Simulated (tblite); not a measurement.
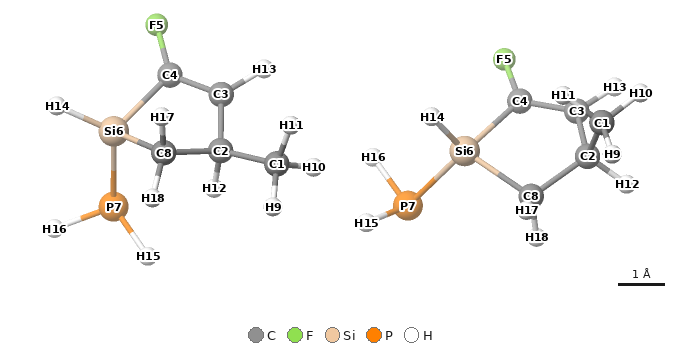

Two geometries of C5H10FPSi, drawn at one scale. One is the start of a relaxation, the other its converged end. The picture is a ball-and-stick view, seen at a tilt.

Theory: tblite 0.8.0, GFN2-xTB geometry optimisation, gas phase. 

Which geometry has the lower energy?

Answer. The right one is the relaxed one. The atom that moves furthest after the best rigid fit is H15 (2.82 Å). By element the largest moves are H 2.82 Å, C 1.35 Å, P 1.01 Å, F 0.88 Å, Si 0.51 Å. Some distances before and after: P7–H15 1.465 → 1.385 Å, Si6–P7 2.166 → 2.241 Å, P7–H16 1.443 → 1.384 Å, C2–C3 1.456 → 1.499 Å. Bond angles that change, for instance: Si6–P7–H16 114.8° → 94.7°, H15–P7–H16 108.8° → 92.6°, C2–C8–Si6 91.9° → 106.6°. Among other motions, torsion angles change about C2–C8 by about 80°, Si6–C8 by about 65°, C2–C3 by about 60°. Over 213 geometry steps the energy falls by 133.2 kJ/mol.

Cost: the GFN2-xTB geometry optimisation behind this (18 atoms in its input) needed 1.9 s (wall time) on one thread of Arm Neoverse V1, with a peak memory of 0.18 GiB. The host was shared, so the time is rough.
